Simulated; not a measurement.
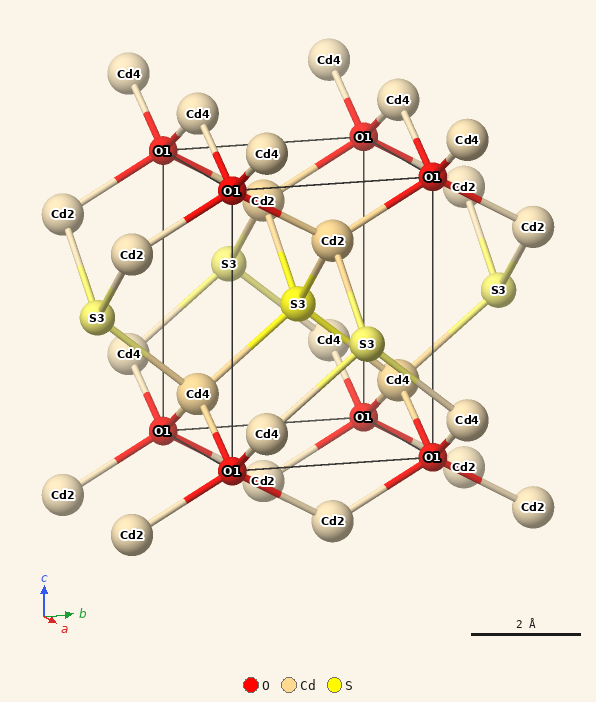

Figure 1. The structure (ball-and-stick view of the cell of the calculation, seen slightly off an axis; neighbours outside the cell are drawn fainter; atoms are numbered from 1 in the order of the input). An atom can appear more than once, as a periodic image.

## Single-point calculation, with input and output: Cd₂SO (part 1 of 2)

System: Cd₂SO (P-4m2, 4 atoms in the cell).
Method: independent-particle optics of PBE with spin-orbit coupling bands, plane waves, PAW.

The structure was built on a prototype by a generator; it need not be a known phase. The geometry comes from this level: r2SCAN. Figures and captions count atoms from 1; the log counts them from 0 in places.

The input:
```yaml
crystal:
  lattice:
    - [3.9189704289, 0.0, 0.0]
    - [0.0, 3.9189704289, 0.0]
    - [0.0, 0.0, 5.2880413861]
  atoms:
    - { symbol: O, position: [0.0, 0.0, 0.0] }
    - { symbol: Cd, position: [0.0, 0.5, 0.7968472649] }
    - { symbol: S, position: [0.5, 0.5, 0.5] }
    - { symbol: Cd, position: [0.5, 0.0, 0.2031527351] }
kpoints:
  mp_grid: { grid: [4, 4, 4] }
hamiltonian:
  xc: pbe
scf:
  occupations: { method: fermi_dirac, width: 0.02 }
  n_extra_bands: 32
magnetization:
  noncollinear: true
  spin_orbit: true
output:
  optics: { e_range: [0, 12], de: 0.05, sigma: 0.1, bands: scf }
```

Run as:
```bash
dft run input.yaml --threads 4 --pin off --max-ram 3686MiB --backend cpu --events-out ev --progress --plain --runs-dir out
```

Output:
```
scf.n_extra_bands = 32 over 52 filled bands (N_el = 52.0): the run solves 84 bands
Engine: dft, aarch64-unknown-linux-gnu
Pseudopotentials: kind: paw_fr
Pseudopotential: O, paw_fr, valence charge 6, recommended cutoff 420 eV (normal), O.paw#standard-fr
Pseudopotential: Cd, paw_fr, valence charge 20, recommended cutoff 420 eV (normal), Cd.paw#standard-fr
Pseudopotential: S, paw_fr, valence charge 6, recommended cutoff 420 eV (normal), S.paw#standard-fr
Functional definition: PBE
  parameter kappa = 0.804
  parameter beta = 0.06672455060314922
  exchange = pbe_x(kappa = kappa, mu = beta*pi^2/3)
  correlation = pbe_c(beta = beta)
non-collinear run that drives no moment, with spin-orbit: no starting moment large enough to seed its density (crystal.atoms[].spin), no starting occupations that ask for one, no magnetisation constraint and no magnetic field, so the semilocal B_xc is pinned to zero
Crystal: 4 atoms, lattice volume = 81.215 Å³
Basis set: ecut = 420 eV, 1593 PW (Γ)
Bands: 84, of which v1, the nominal top of the filled ones, is band 52 counted from 1 (51 counted from 0)
Symmetry: 8 space group operations + 8 with time reversal
Magnetic group: BNS 115.284 (UNI 944), of the structure as read, at distance tolerance 4.3e-5 Å
k-points: 18 of 64 (time reversal used)
Projection manifold: j_resolved (fully-relativistic pseudo-atomic orbitals)
Non-local potential: O, projectors of the file, l = 0: 2, l = 1: 4, l = 2: 2
Non-local potential: Cd, projectors of the file, l = 0: 3, l = 1: 4, l = 2: 4, l = 3: 2
Non-local potential: S, projectors of the file, l = 0: 2, l = 1: 4, l = 2: 4
PAW form: soft (Blöchl's): semilocal exchange-correlation on the pseudo side does not see the compensation charge
PAW one-centre angular grid: O, 110 points (default); XC on 64 Gauss nodes
PAW one-centre angular grid: Cd, 590 points (default); XC on 64 Gauss nodes
PAW one-centre angular grid: S, 110 points (default); XC on 64 Gauss nodes
Initial density: superposition of atomic densities (chi_scale 0.1, normalization cell, long waves kept (reshape's long-wave potential 0.03 eV rms))
Initial wavefunctions: pseudopotential atomic-orbital guess
Functional: x = pbe(κ = 0.804, μ = 0.2195149727645171), c = pbe(β = 0.06672455060314922)
SCF iter   1: F=—  HF=-17985.477326 eV  |F-HF|=—  |Δ(HF+E_count)|=         —  Δρ=7.77e-2  dr2=5.44e0  dr2_m=0.00e0 (ungated)  ethr=3.10e-3  |M|=0.00e0 ∫|m|=0.00e0 μB  |m|>n=0.0e0 m-floor=0.0e0 τ_xc=0.0e0  β_m=0.30  ⟨swp⟩=6.2  Hψ=6732  notcnv=0  defer=294
preconditioner: auto → Resta (q_TF=auto, 2.533 Å⁻¹)  ε∞=3.1  [insulator: Δε(μ)=0.320 eV  Ē_g=17.262 eV  σ=0.020 eV  W_gap=1.00  n_scr=20 (ndim 8)  ℏωp=24.7 eV  f_vac=0.060  D(μ)=0.00/eV (n_scr^D=0)  ε∞_Penn≈3.1]
spin=Noncollinear: Resta preconditioning applied to the charge; magnetization (m_x, m_y, m_z) channels mix plain (no charge-response kernel on spin).
SCF iter   2: F=—  HF=-17984.483616 eV  |F-HF|=—  |Δ(HF+E_count)|=   9.94e-1  Δρ=2.68e-2  dr2=6.60e-1  dr2_m=0.00e0 (ungated)  ethr=3.10e-3  |M|=0.00e0 ∫|m|=0.00e0 μB  |m|>n=0.0e0 m-floor=0.0e0 τ_xc=0.0e0  β_m=0.33  ⟨swp⟩=2.0  Hψ=2504  notcnv=0  defer=466
SCF iter   3: F=—  HF=-17984.372268 eV  |F-HF|=—  |Δ(HF+E_count)|=   1.11e-1  Δρ=1.59e-2  dr2=2.23e-1  dr2_m=0.00e0 (ungated)  ethr=1.27e-3  |M|=0.00e0 ∫|m|=0.00e0 μB  |m|>n=0.0e0 m-floor=0.0e0 τ_xc=0.0e0  β_m=0.49  ⟨swp⟩=2.0  Hψ=1848  notcnv=0  defer=466
SCF iter   4: F=—  HF=-17984.347729 eV  |F-HF|=—  |Δ(HF+E_count)|=   2.45e-2  Δρ=4.84e-3  dr2=1.23e-2  dr2_m=0.00e0 (ungated)  ethr=4.29e-4  |M|=0.00e0 ∫|m|=0.00e0 μB  |m|>n=0.0e0 m-floor=0.0e0 τ_xc=0.0e0  β_m=0.65  ⟨swp⟩=2.0  Hψ=1732  notcnv=0  defer=466
SCF iter   5: F=—  HF=-17984.351007 eV  |F-HF|=—  |Δ(HF+E_count)|=   3.28e-3  Δρ=1.22e-3  dr2=2.20e-3  dr2_m=0.00e0 (ungated)  ethr=2.37e-5  |M|=0.00e0 ∫|m|=0.00e0 μB  |m|>n=0.0e0 m-floor=0.0e0 τ_xc=0.0e0  β_m=0.66  ⟨swp⟩=2.3  Hψ=2530  notcnv=0  defer=464
SCF iter   6: F=—  HF=-17984.351438 eV  |F-HF|=—  |Δ(HF+E_count)|=   4.31e-4  Δρ=4.52e-4  dr2=1.30e-4  dr2_m=0.00e0 (ungated)  ethr=4.23e-6  |M|=0.00e0 ∫|m|=0.00e0 μB  |m|>n=0.0e0 m-floor=0.0e0 τ_xc=0.0e0  β_m=0.83  ⟨swp⟩=2.0  Hψ=1432  notcnv=0  defer=464
SCF iter   7: F=—  HF=-17984.351706 eV  |F-HF|=—  |Δ(HF+E_count)|=   2.68e-4  Δρ=1.34e-4  dr2=1.34e-5  dr2_m=0.00e0 (ungated)  ethr=2.50e-7  |M|=0.00e0 ∫|m|=0.00e0 μB  |m|>n=0.0e0 m-floor=0.0e0 τ_xc=0.0e0  β_m=0.84  ⟨swp⟩=2.1  Hψ=1753  notcnv=0  defer=464
SCF iter   8: F=—  HF=-17984.351716 eV  |F-HF|=—  |Δ(HF+E_count)|=   9.89e-6  Δρ=2.66e-5  dr2=6.35e-7  dr2_m=0.00e0 (ungated)  ethr=2.58e-8  |M|=0.00e0 ∫|m|=0.00e0 μB  |m|>n=0.0e0 m-floor=0.0e0 τ_xc=0.0e0  β_m=0.92  ⟨swp⟩=2.0  Hψ=1662  notcnv=0  defer=464
SCF iter   9: F=—  HF=-17984.351722 eV  |F-HF|=—  |Δ(HF+E_count)|=   6.01e-6  Δρ=5.42e-6  dr2=2.19e-8  dr2_m=0.00e0 (ungated)  ethr=1.22e-9  |M|=0.00e0 ∫|m|=0.00e0 μB  |m|>n=0.0e0 m-floor=0.0e0 τ_xc=0.0e0  β_m=0.96  ⟨swp⟩=2.0  Hψ=1683  notcnv=0  defer=464
SCF iter  10: F=—  HF=-17984.351722 eV  |F-HF|=—  |Δ(HF+E_count)|=   5.27e-8  Δρ=1.33e-6  dr2=1.59e-9  dr2_m=0.00e0 (ungated)  ethr=4.20e-11  |M|=0.00e0 ∫|m|=0.00e0 μB  |m|>n=0.0e0 m-floor=0.0e0 τ_xc=0.0e0  β_m=0.98  ⟨swp⟩=2.0  Hψ=1646  notcnv=0  defer=464
SCF iter  11: F=—  HF=-17984.351722 eV  |F-HF|=—  |Δ(HF+E_count)|=   2.23e-9  Δρ=3.88e-7  dr2=1.49e-10  dr2_m=0.00e0 (ungated)  ethr=3.05e-12  |M|=0.00e0 ∫|m|=0.00e0 μB  |m|>n=0.0e0 m-floor=0.0e0 τ_xc=0.0e0  β_m=0.99  ⟨swp⟩=2.0  Hψ=1662  notcnv=0  defer=464
SCF iter  12: F=—  HF=-17984.351722 eV  |F-HF|=—  |Δ(HF+E_count)|=  1.64e-10  Δρ=2.40e-7  dr2=4.71e-11  dr2_m=0.00e0 (ungated)  ethr=1.00e-12  |M|=0.00e0 ∫|m|=0.00e0 μB  |m|>n=0.0e0 m-floor=0.0e0 τ_xc=0.0e0  β_m=0.90  ⟨swp⟩=2.1  Hψ=1282  notcnv=0  defer=464
SCF iter  13: F=-17984.351722 eV  HF=-17984.351722 eV  |F-HF|=3.64e-12  |Δ(HF+E_count)|=    0.00e0  Δρ=9.22e-8  dr2=7.43e-12  dr2_m=0.00e0 (ungated)  ethr=1.00e-12  |M|=0.00e0 ∫|m|=0.00e0 μB  |m|>n=0.0e0 m-floor=0.0e0 τ_xc=0.0e0  ⟨swp⟩=10.3  Hψ=7516  notcnv=0
SCF 1 converged in 13 iterations: F = -17984.351722 eV  dr2 = 7.43e-12
  greatest PAW one-centre occupation: 1.000 electrons in one spin orbital (limit 2), on the Cd atom at site 3 (counted from 0), in its partial waves of l = 0
```

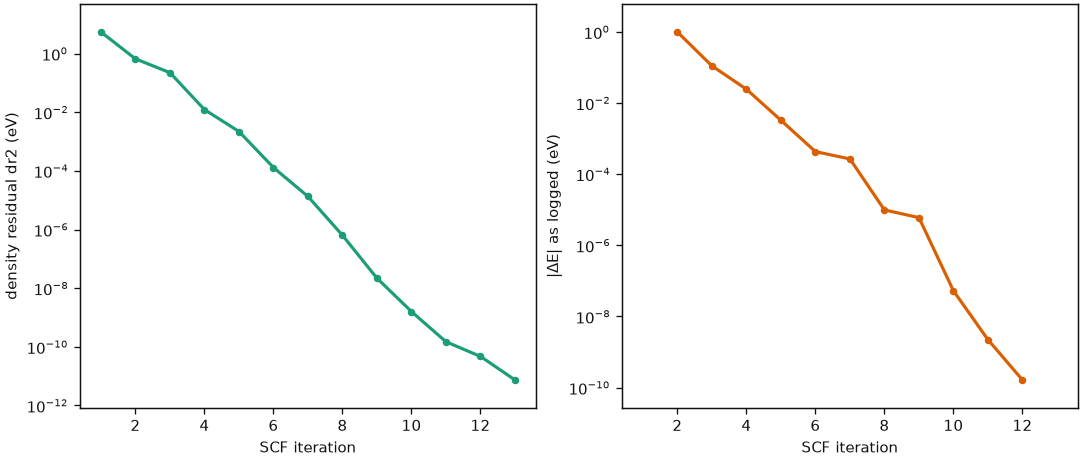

Figure 2. Convergence of the self-consistent field: density residual dr2 and size of the energy change against the SCF iteration. The residual falls at every step.

```
Optics k sum: 0 of 18 k-points
Optics k sum: 1 of 18 k-points
Optics k sum: 2 of 18 k-points
Optics k sum: 3 of 18 k-points
Optics k sum: 4 of 18 k-points
Optics k sum: 5 of 18 k-points
Optics k sum: 6 of 18 k-points
Optics k sum: 7 of 18 k-points
Optics k sum: 8 of 18 k-points
Optics k sum: 9 of 18 k-points
Optics k sum: 10 of 18 k-points
Optics k sum: 11 of 18 k-points
Optics k sum: 12 of 18 k-points
Optics k sum: 13 of 18 k-points
Optics k sum: 14 of 18 k-points
Optics k sum: 15 of 18 k-points
Optics k sum: 16 of 18 k-points
Optics k sum: 17 of 18 k-points
Optics k sum: 18 of 18 k-points
Optics k sum: 0 of 18 k-points
Optics k sum: 1 of 18 k-points
Optics k sum: 2 of 18 k-points
Optics k sum: 3 of 18 k-points
Optics k sum: 4 of 18 k-points
Optics k sum: 5 of 18 k-points
Optics k sum: 6 of 18 k-points
Optics k sum: 7 of 18 k-points
Optics k sum: 8 of 18 k-points
Optics k sum: 9 of 18 k-points
Optics k sum: 10 of 18 k-points
Optics k sum: 11 of 18 k-points
Optics k sum: 12 of 18 k-points
Optics k sum: 13 of 18 k-points
Optics k sum: 14 of 18 k-points
Optics k sum: 15 of 18 k-points
Optics k sum: 16 of 18 k-points
Optics k sum: 17 of 18 k-points
Optics k sum: 18 of 18 k-points
Optics k sum: 0 of 18 k-points
Optics k sum: 1 of 18 k-points
Optics k sum: 2 of 18 k-points
Optics k sum: 3 of 18 k-points
Optics k sum: 4 of 18 k-points
Optics k sum: 5 of 18 k-points
Optics k sum: 6 of 18 k-points
Optics k sum: 7 of 18 k-points
Optics k sum: 8 of 18 k-points
Optics k sum: 9 of 18 k-points
Optics k sum: 10 of 18 k-points
Optics k sum: 11 of 18 k-points
Optics k sum: 12 of 18 k-points
Optics k sum: 13 of 18 k-points
Optics k sum: 14 of 18 k-points
Optics k sum: 15 of 18 k-points
Optics k sum: 16 of 18 k-points
Optics k sum: 17 of 18 k-points
Optics k sum: 18 of 18 k-points
Optics k sum: 0 of 18 k-points
Optics k sum: 1 of 18 k-points
Optics k sum: 2 of 18 k-points
Optics k sum: 3 of 18 k-points
Optics k sum: 4 of 18 k-points
Optics k sum: 5 of 18 k-points
Optics k sum: 6 of 18 k-points
Optics k sum: 7 of 18 k-points
Optics k sum: 8 of 18 k-points
Optics k sum: 9 of 18 k-points
Optics k sum: 10 of 18 k-points
Optics k sum: 11 of 18 k-points
Optics k sum: 12 of 18 k-points
Optics k sum: 13 of 18 k-points
Optics k sum: 14 of 18 k-points
Optics k sum: 15 of 18 k-points
Optics k sum: 16 of 18 k-points
Optics k sum: 17 of 18 k-points
Optics k sum: 18 of 18 k-points
Optics k sum: 0 of 18 k-points
Optics k sum: 1 of 18 k-points
Optics k sum: 2 of 18 k-points
Optics k sum: 3 of 18 k-points
Optics k sum: 4 of 18 k-points
Optics k sum: 5 of 18 k-points
Optics k sum: 6 of 18 k-points
Optics k sum: 7 of 18 k-points
Optics k sum: 8 of 18 k-points
Optics k sum: 9 of 18 k-points
Optics k sum: 10 of 18 k-points
Optics k sum: 11 of 18 k-points
Optics k sum: 12 of 18 k-points
Optics k sum: 13 of 18 k-points
Optics k sum: 14 of 18 k-points
Optics k sum: 15 of 18 k-points
Optics k sum: 16 of 18 k-points
Optics k sum: 17 of 18 k-points
Optics k sum: 18 of 18 k-points
SCF converged after 13 iterations
Magnetization: |M| = 0.0000 μB,  M = (+0.0000, +0.0000, +0.0000) μB
Absolute magnetization: 0.0000 μB (∫|m|)
  site 0: m = (+0.0000, +0.0000, +0.0000) μB, |m| = 0.0000 μB  (R = 0.92 Å)
```

Time and hardware: the run behind this (4 atoms in its input) took 9.8 min (wall time) on 4 threads of Arm Neoverse V1, with a peak memory of 1.1 GiB. The host was shared with other jobs. The program was a development build.
